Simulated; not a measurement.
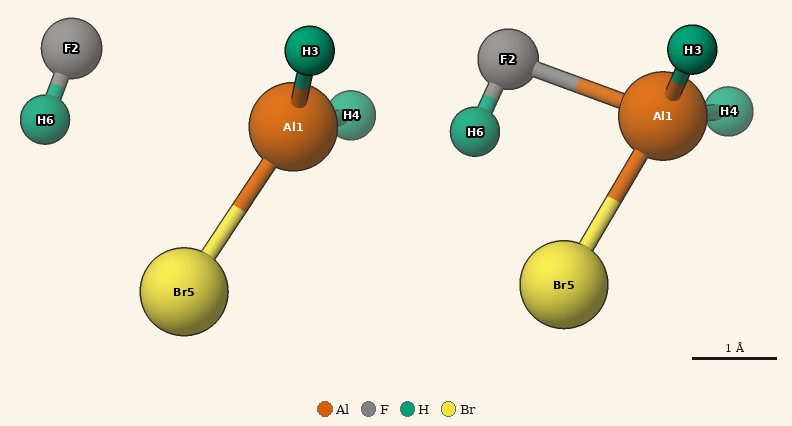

Two geometries of AlH₃BrF, drawn at one scale. One is the start of a relaxation, the other its converged end. Style: ball-and-stick. Shown at a tilt.

All numbers below come from an electronic-structure code, RKS PBE0/def2-SVP. Settings: no spin polarisation; force threshold 0.03 eV/Å; at most 50 steps.

Which one is relaxed?

Answer. The right one is the relaxed one. The run was meant to prepare an end point of a later path (reaction) calculation, from a guessed geometry; whether the relaxed structure still is that end point isn't judged here. F2 moves most after the best rigid fit: 0.51 Å. Largest moves by element: F 0.51 Å, H 0.44 Å, Al 0.35 Å, Br 0.21 Å. Some distances before and after: Al1–F2 2.876 → 2.021 Å, Al1–H6 2.994 → 2.268 Å, Br5–H6 2.748 → 2.212 Å, F2–H6 0.926 → 0.965 Å. New bonds form, among them: Al1–F2 (2.88 → 2.02 Å). Over 9 geometry steps the energy falls by 44.1 kJ/mol. Largest force component: 0.88 eV/Å at the start, 0.0038 eV/Å at the end. The run took 28 s on 1 thread of Arm Neoverse V2, with other jobs on the host, peak memory 0.16 GiB.

Limits of the set-up: the start holds two separate molecules, 2.7 Å apart at their closest, whose relative position is a soft coordinate and is computed without a dispersion correction.
